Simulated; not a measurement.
## What other settings do to the phonons of NaP3 (built on the sites of a database entry of NaN3)

Wanted: the effect of changed and faulty phonon settings on NaP3 (built on the sites of a database entry of NaN3).

Calculated with an electronic-structure code; DFT PBEsol, scalar-relativistic, plane waves, PAW.

The structure was built from a prototype and need not be the compound's stable phase.

**1. The structure**

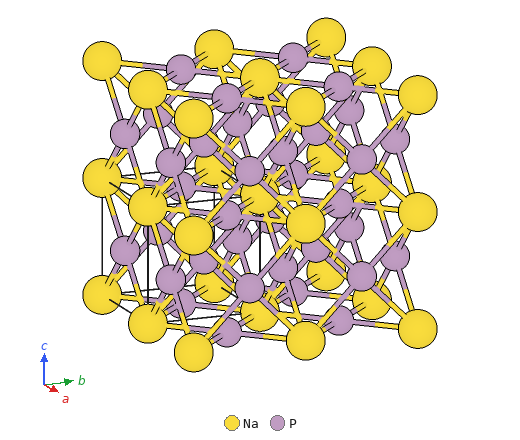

The starting structure, seen slightly off an axis (sodium yellow, phosphorus pink). 2×2×2 cells are drawn. Some periodic images of atoms are drawn too.

**2. Zone-centre response**

The cell comes from relaxations at this level that are not shown. The zone centre comes first: it holds the modes that light can see, as far as symmetry allows. No field response is asked, since the mesh shows no gap.

Input file input.yaml:

```yaml
crystal:
  lattice:
    - [3.9575023488, 0.0, 0.0]
    - [0.0, 3.9575023488, 0.0]
    - [0.0, 0.0, 3.9575023488]
  atoms:
    - { symbol: Na, position: [0.0, 0.0, 0.0] }
    - { symbol: P, position: [0.0, 0.5, 0.5] }
    - { symbol: P, position: [0.5, 0.5, 0.0] }
    - { symbol: P, position: [0.5, 0.0, 0.5] }
kpoints:
  mp_grid: { grid: [12, 12, 12] }
hamiltonian:
  xc: pbesol
scf:
  occupations: { method: methfessel_paxton, width: 0.2 }
output:
  eigenvalues: true
phonons:
  method: dfpt
```

Command:

```
dft run input.yaml --threads 8 --pin off --max-ram 14336MiB --backend cpu --events-out ev --progress --plain --runs-dir out
```

Numbers of over 12 decimals in the logs are rounded to 6 here.

The log of the run:

```text
zone centre: on kpoints.mp_grid the ground state, and the responses unless they are solved on pairs of k-points, stand on 343 of the mesh's 1728 k-points, reduced under 8 symmetry operations, with k and −k counted as one. Each operation leaves every solved displacement unchanged or reverses it
Engine: dft, aarch64-unknown-linux-gnu
Pseudopotentials: kind: paw
Pseudopotential: Na, paw, valence charge 9, recommended cutoff 420 eV (normal), Na.paw
Pseudopotential: P, paw, valence charge 5, recommended cutoff 420 eV (normal), P.paw
Functional definition: PBEsol
  exchange = pbesol_x
  correlation = pbesol_c
Crystal: 4 atoms, lattice volume = 61.982 Å³
Basis set: ecut = 420 eV, 1213 PW (Γ), exchange–correlation on 54×54×54 points (8 copies of the dense FFT grid, shifted against one another)
Bands: 16, of which v1, the nominal top of the filled ones, is band 12 counted from 1 (11 counted from 0)
Symmetry: 48 space group operations
k-points: 343 of 1728 (irreducible under 8 space group operations)
Non-local potential: Na, projectors of the file, l = 0: 3, l = 1: 2, l = 2: 1
Non-local potential: P, projectors of the file, l = 0: 2, l = 1: 2, l = 2: 2
PAW form: soft (Blöchl's): semilocal exchange-correlation on the pseudo side does not see the compensation charge
PAW frozen core: Na, regenerated for the run's functional, and the local potential with it (the file was generated under x = pbe(κ = 0.804, μ = 0.219515), c = pbe(β = 0.066725))
PAW frozen core: P, regenerated for the run's functional, and the local potential with it (the file was generated under x = pbe(κ = 0.804, μ = 0.219515), c = pbe(β = 0.066725))
PAW one-centre angular grid: Na, 110 points (default); XC on 64 Gauss nodes
PAW one-centre angular grid: P, 110 points (default); XC on 64 Gauss nodes
Initial density: superposition of atomic densities (neutral atoms: chi_scale 0, normalization atom), corrected by the library's trained network
Initial wavefunctions: pseudopotential atomic-orbital guess
Functional: x = pbesol(κ = 0.804, μ = 0.123457), c = pbesol(β = 0.046)
SCF iter   1: F=—  HF=-3694.673534 eV  |F-HF|=—  |Δ(HF+E_count)|=         —  Δρ=2.66e-3  dr2=2.81e-3  ethr=1.77e-3  ⟨swp⟩=6.2  Hψ=32071  notcnv=0
preconditioner: auto → Kerker (q_TF=auto, 2.329 Å⁻¹)  [metal: Δε(μ)=0.016 eV  Ē_g=8.048 eV  σ=0.200 eV  W_gap=0.07  n_scr=18 (ndim 8)  ℏωp=18.9 eV  f_vac=0.000  D(μ)=2.23/eV (n_scr^D=18)]
SCF iter   2: F=—  HF=-3694.671963 eV  |F-HF|=—  |Δ(HF+E_count)|=   1.57e-3  S|Δr|=    0.00e0  Δρ=1.36e-3  dr2=9.65e-4  ethr=1.17e-5  ⟨swp⟩=2.0  Hψ=12375  notcnv=0  defer=2
SCF iter   3: F=—  HF=-3694.671898 eV  |F-HF|=—  |Δ(HF+E_count)|=   6.44e-5  S|Δr|=    0.00e0  Δρ=3.50e-4  dr2=1.29e-4  ethr=4.02e-6  ⟨swp⟩=2.0  Hψ=6848  notcnv=0  defer=2
SCF iter   4: F=—  HF=-3694.671877 eV  |F-HF|=—  |Δ(HF+E_count)|=   2.12e-5  S|Δr|=    0.00e0  Δρ=8.75e-5  dr2=4.76e-6  ethr=5.37e-7  ⟨swp⟩=2.4  Hψ=8937  notcnv=0  defer=2
SCF iter   5: F=—  HF=-3694.671875 eV  |F-HF|=—  |Δ(HF+E_count)|=   2.43e-6  S|Δr|=    0.00e0  Δρ=4.32e-5  dr2=1.19e-6  ethr=1.98e-8  ⟨swp⟩=2.0  Hψ=7804  notcnv=0  defer=2
SCF iter   6: F=—  HF=-3694.671874 eV  |F-HF|=—  |Δ(HF+E_count)|=   5.66e-7  S|Δr|=    0.00e0  Δρ=1.00e-5  dr2=3.10e-8  ethr=4.95e-9  ⟨swp⟩=2.0  Hψ=9324  notcnv=0  defer=2
SCF iter   7: F=—  HF=-3694.671874 eV  |F-HF|=—  |Δ(HF+E_count)|=   1.40e-8  S|Δr|=    0.00e0  Δρ=2.22e-6  dr2=1.83e-9  ethr=1.29e-10  ⟨swp⟩=2.0  Hψ=8106  notcnv=0  defer=2
SCF iter   8: F=—  HF=-3694.671874 eV  |F-HF|=—  |Δ(HF+E_count)|=  7.09e-10  S|Δr|=    0.00e0  Δρ=1.74e-7  dr2=1.71e-11  ethr=7.61e-12  ⟨swp⟩=2.3  Hψ=9181  notcnv=0  defer=2
SCF iter   9: F=-3694.671874 eV  HF=-3694.671874 eV  |F-HF|=0.00e0  |Δ(HF+E_count)|=  2.27e-12  S|Δr|=    0.00e0  Δρ=1.92e-8  dr2=2.00e-13  ethr=1.00e-12  ⟨swp⟩=8.0  Hψ=30534  notcnv=0
SCF 1 converged in 9 iterations: F = -3694.671874 eV  dr2 = 2.00e-13
  greatest PAW one-centre occupation: 0.999 electrons in one spin orbital (limit 2), on the Na atom at site 0 (counted from 0), in its partial waves of l = 0
DFPT response loops at Γ: preconditioner auto → Kerker (q_TF=auto, 2.329 Å⁻¹) (partly filled bands, converged f_vac=0.000); β = 1.00, the filter's whole step (`scf.mixing.beta` (0.50) is not read by the response loops under this deck's `scf.mixing.preconditioner`; to damp them name `kerker` or `kerker_dos`, under which they read `scf.mixing.beta`, and type it under 1.00, their step now; both keys bind the ground state too); Broyden in place of MSR1
SCF converged after 9 iterations
Stability not checked: this state was not tested for a lower state beside it, because cold or Methfessel-Paxton smearing, or corrected tetrahedra, fill the levels in a way that the test cannot read (fill_not_monotonic; see scf.lower_state_search)
Free energy (F): -3694.671874 eV
Harris-Foulkes:  -3694.671874 eV  (|F-HF|=0.00e0)
Internal energy: -3694.667891 eV  (E = F + TS)
E sigma→0 (E₀):  -3694.670879 eV
Entropy (-TS):   -0.003983 eV (-0.996 meV/atom)
Fermi energy:    9.048231 eV
--- Per-component energies (eV) ---
  E_band       = -120.923194
  E_kinetic    = 327.656040
  E_local      = -1334.442264  (includes V_loc(G=0)·N_el)
  E_nonlocal   = 218.244894
  E_hartree    = 479.778159
  E_xc         = -220.449291
  E_vxc        = -230.734768  (∫ρ·V_xc dr)
  E_paw        = -1915.295184  (= ΣΔE_a)
  E_vpaw       = -61.203404  (= ΣTr[D̂ρ^β])
  E_aug_tail   = -0.000005  (compensation charges beyond the density's cutoff)
  E_ewald      = -1250.353222
  E_core_change = 0.192982  (= ΣΔE_core)
  E_smearing   = -0.003983  (= −TS)
  E_closure    = 0.000000  (closes the sum)
  Σ components = -3694.671874   (vs F -3694.671874, Δ=0.00e0)
--- Band table (eV; the first three rows and the last of 343) ---
  k-point 0: bands = [... 8 lower, 4.1253, 4.1253, 9.9796, 9.9796, 9.9796, 10.3044, 12.8823, 12.8823]
  k-point 1: bands = [... 8 lower, 4.1732, 4.4728, 9.7351, 9.8163, 9.8163, 10.4868, 12.5830, 12.5830]
  k-point 2: bands = [... 8 lower, 4.3145, 5.1851, 9.1659, 9.3514, 9.3514, 10.9577, 11.9875, 12.2129]
  k-point 342: bands = [... 8 lower, 3.5805, 3.5805, 3.5805, 10.4903, 13.6439, 13.6439, 13.7850, 13.7850]
--- Phonons (Γ-DFPT): 3 representative perturbations + reference, on 343 of 1728 k-points (Σ response iterations 9) ---
  k mesh reduced under 8 symmetry operations, with k and −k counted as one. Each operation leaves every solved displacement unchanged or reverses it
  ASR residual: 9.029e-6 → 0.000e0 eV/Å²; symmetrization residual: 7.293e-6 eV/Å²
  ASR residual per site (eV/Å²): 9.03e-6 4.13e-6 4.13e-6 4.13e-6
  Γ frequencies (cm⁻¹): -146.44 -146.44 -146.44 0.00 0.00 0.00 141.51 141.51 141.51 301.31 301.31 301.31
  non-analytic LO–TO correction: not included (Born effective charges unavailable; polar crystals: no LO–TO splitting at Γ)
```

Run time: 15 s. Hardware: 8 threads of Arm Neoverse V2, shared host; peak memory 1.3 GiB.

In the SCF lines HF is the Harris–Foulkes energy and dr2 the Hartree energy of the density residual, in eV; the loop may stop once dr2 is under the threshold and the program's other checks hold. Hψ counts applications of the Hamiltonian.

This step gave:

```
volume per atom                                         : 15.50 Å³
gap on the k-mesh                                       : 0 eV
sum-rule residual before enforcement                    : 9.03e-6 eV/Å²
point group                                             : m-3m
highest optical mode at the zone centre (no LO-TO term) : 301.3 cm⁻¹
lowest optical zone-centre mode                         : -146.4 cm⁻¹
```

Patterns of degenerate modes are one choice out of their space. Modes at Γ, with each element's share of the kinetic energy (negative means imaginary):

```
mode  frequency (cm⁻¹)  symmetry  Na %  P %
   1            -146.4       T1u     8   92
   2            -146.4       T1u     8   92
   3            -146.4       T1u     8   92
   4               0.0  acoustic    20   80
   5               0.0  acoustic    20   80
   6               0.0  acoustic    20   80
   7             141.5       T2u     0  100
   8             141.5       T2u     0  100
   9             141.5       T2u     0  100
  10             301.3       T1u    72   28
  11             301.3       T1u    72   28
  12             301.3       T1u    72   28
```

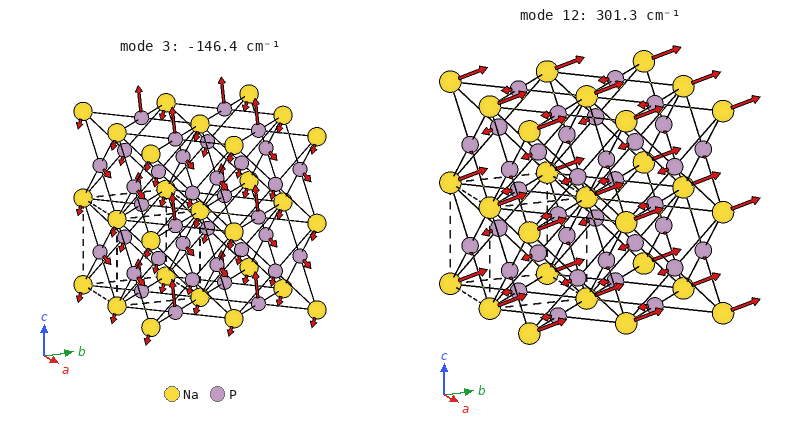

Displacement patterns of modes 3 and 12 at Γ; arrows are exaggerated. 2×2×2 cells are drawn. Some periodic images of atoms are drawn too.

Before it was imposed, the acoustic sum rule was missed by 9.0e-6 eV/Å². Small misses are needed for a sound result but don't prove that mesh and cutoff are converged. The lowest optical mode is imaginary, 146.4i cm⁻¹, so the energy falls along it.

**3. The dispersion**

Stability and thermal properties need the whole zone. Linear response on a 4×4×4 q mesh gives force constants as far as a supercell of that size would.

Edit input.yaml of step 2 so:

```diff
@@ -20 +20,8 @@
   method: dfpt
+  qmesh: [4, 4, 4]
+  temperatures: { t_max: 1000, t_step: 50 }
+  qpath:
+    path:
+      - [[0.0, 0.0, 0.0], [0.0, 0.5, 0.0], [0.5, 0.5, 0.0], [0.0, 0.0, 0.0], [0.5, 0.5, 0.5], [0.0, 0.5, 0.0]]
+      - [[0.5, 0.5, 0.5], [0.5, 0.5, 0.0]]
+    npoints: 10
```

The log of the run:

```text
[...]
Crystal: 4 atoms, lattice volume = 61.982 Å³
Basis set: ecut = 420 eV, 1213 PW (Γ), exchange–correlation on 54×54×54 points (8 copies of the dense FFT grid, shifted against one another)
Bands: 16, of which v1, the nominal top of the filled ones, is band 12 counted from 1 (11 counted from 0)
Symmetry: 48 space group operations
k-points: 84 of 1728
[...]
SCF iter   1: F=—  HF=-3694.673693 eV  |F-HF|=—  |Δ(HF+E_count)|=         —  Δρ=2.66e-3  dr2=2.82e-3  ethr=1.77e-3  ⟨swp⟩=6.2  Hψ=7860  notcnv=0
[...]
SCF iter   9: F=-3694.671874 eV  HF=-3694.671874 eV  |F-HF|=9.09e-13  |Δ(HF+E_count)|=  7.28e-12  S|Δr|=    0.00e0  Δρ=1.90e-8  dr2=2.00e-13  ethr=1.00e-12  ⟨swp⟩=8.2  Hψ=7577  notcnv=0
SCF 1 converged in 9 iterations: F = -3694.671874 eV  dr2 = 2.00e-13
[...]
iter 1 solved again at ethr=4.35e-8 eV; its pass at ethr=3.10e-3 eV (dr2=1.04e-5 eV) is discarded
SCF iter   1: F=—  HF=-3694.671875 eV  |F-HF|=—  |Δ(HF+E_count)|=         —  Δρ=2.26e-7  dr2=1.04e-11  ethr=4.35e-8  ⟨swp⟩=4.5  Hψ=12784  notcnv=0
eigensolver tolerance schedule: the retry pair's looser diagonalisation over-reported the residual by 999437.64 of it (diagonalisation noise at an unbounded share of the residual, at the tolerance the schedule requests for it); recorded, not acted on — ethr = c·dr2/N_el stays at c = 1.0e-1
[...]
SCF iter   2: F=—  HF=-3694.671874 eV  |F-HF|=—  |Δ(HF+E_count)|=   3.35e-7  S|Δr|=    0.00e0  Δρ=1.65e-7  dr2=5.73e-12  ethr=1.00e-12  ⟨swp⟩=4.3  Hψ=6933  notcnv=0
SCF iter   3: F=-3694.671874 eV  HF=-3694.671874 eV  |F-HF|=4.09e-12  |Δ(HF+E_count)|=  1.36e-12  S|Δr|=    0.00e0  Δρ=9.32e-8  dr2=1.88e-12  ethr=1.00e-12  ⟨swp⟩=2.0  Hψ=2266  notcnv=0
SCF 2 converged in 3 iterations: F = -3694.671874 eV  dr2 = 1.88e-12
phonons: the bands overlap, so this run is a metal and interpolates without the dipole-dipole term. If the crystal is really an insulator or semiconductor, its LO-TO splitting is missing
NSCF: frozen V_eff on 84 k-points
[...]
DFPT response loops at q = (0, 0, 0) (fractional): preconditioner auto → Kerker (q_TF=auto, 2.329 Å⁻¹) (partly filled bands, converged f_vac=0.000); β = 1.00, the filter's whole step (`scf.mixing.beta` (0.50) is not read by the response loops under this deck's `scf.mixing.preconditioner`; to damp them name `kerker` or `kerker_dos`, under which they read `scf.mixing.beta`, and type it under 1.00, their step now; both keys bind the ground state too); Broyden in place of MSR1
[...]
SCF converged after 9 iterations
[...]
Free energy (F): -3694.671874 eV
[...]
Internal energy: -3694.667891 eV  (E = F + TS)
E sigma→0 (E₀):  -3694.670879 eV
Entropy (-TS):   -0.003983 eV (-0.996 meV/atom)
Fermi energy:    9.048231 eV
[...]
--- Band table (eV; the first three rows and the last of 84) ---
  k-point 0: bands = [... 8 lower, 4.1253, 4.1253, 9.9796, 9.9796, 9.9796, 10.3044, 12.8823, 12.8823]
  k-point 1: bands = [... 8 lower, 4.1732, 4.4728, 9.7351, 9.8163, 9.8163, 10.4868, 12.5830, 12.5830]
  k-point 2: bands = [... 8 lower, 4.3145, 5.1851, 9.1659, 9.3514, 9.3514, 10.9577, 11.9875, 12.2129]
  k-point 83: bands = [... 8 lower, 3.5805, 3.5805, 3.5805, 10.4903, 13.6439, 13.6439, 13.7850, 13.7850]
--- Phonons (Γ-DFPT): 3 representative perturbations + reference (Σ response iterations 9) ---
  ASR residual: 1.752e-5 → 0.000e0 eV/Å²; symmetrization residual: 7.551e-6 eV/Å²
  ASR residual per site (eV/Å²): 1.75e-5 3.87e-6 3.87e-6 3.87e-6
[...]
--- Phonons (arbitrary-q DFPT): 10 irreducible q on the 4×4×4 mesh ---
  q = [0.0000, 0.0000, 0.0000] (star 1, of the zone-centre solve; hermiticity 2.80e-6, symmetrization 1.42e-12): -146.44 -146.44 -146.44 -0.00 0.00 0.00 141.51 141.51 141.51 301.31 301.31 301.31
  q = [0.0000, 0.0000, 0.2500] (star 6, 7 solved perturbations in 3612 linear systems a pass and spin channel, the states on 588 of 1728 k-point pairs; hermiticity 2.66e-6, symmetrization 6.59e-13): -180.60 -180.60 -153.96 50.30 50.30 119.11 144.95 150.90 150.90 284.25 290.95 290.95
[...]
q = [0.0000, 0.2500, -0.5000] (star 12, 12 solved perturbations on 588 of 1728 k-point pairs; hermiticity 2.94e-6, symmetrization 7.30e-14): -179.11 -157.14 -99.29 -95.69 93.28 113.96 114.73 158.16 201.80 265.32 275.64 291.26
[...]
sum rule: each row above includes the acoustic sum rule's correction from the zone centre's row sums; it moved no ω² by more than (0.46 cm⁻¹)²
  mesh force constants: q→R imaginary residual 2.66e-18; ASR residual 1.752e-5 → 0.000e0 eV/Å²; symmetrization residual 3.997e-15 eV/Å²
  interpolated dispersion: 62 rows × 12 modes
  density of states and harmonic sums: on the 16×16×16 q-mesh, interpolated from the force constants of a 4×4×4 supercell (no non-analytic term)
  largest difference from the sums on the solved wave vectors: F 4.82e-2 eV, S 6.05e-5 and C_V 1.32e-5 eV/K
  zero-point energy: 0.092713 eV/cell   skipped modes (ω ≤ 0): 726, of them read as no rigid motion or as one in doubt: 723 (4.372e0 modes/cell left out, lowest -223.87 cm⁻¹)   left out of the sums: 3.64e-1 of the cell's modes: C_V's classical limit lies that fraction below 3 k_B per atom; for a crystal, a wire or a layer, F and S can be off by more, and a phonons.interpolated_qmesh denser along its periods is the remedy for the sampling
```

It took 6 min on 8 threads; peak memory 3.9 GiB.

This step gave:

| Property | Result |
| --- | --- |
| sum-rule residual before enforcement | 1.75e-5 eV/Å² |
| lowest frequency on the path | -223.9 cm⁻¹ |
| highest frequency on the path or at a solved wavevector | 302.4 cm⁻¹ |
| lowest mode on the q mesh (acoustic modes at Γ apart) | -223.9 cm⁻¹ |

[end of part 1 of 2]

[Logs are printed without paths, hosts, clocks, repeated set-up lines and the standing remarks that a program may print on its own settings, such as how far it seeks lower states.]

[Hosts, paths, dates, database ids (printed as entryN), source tags and the programs' standing remarks are cut or masked in the printed files.]
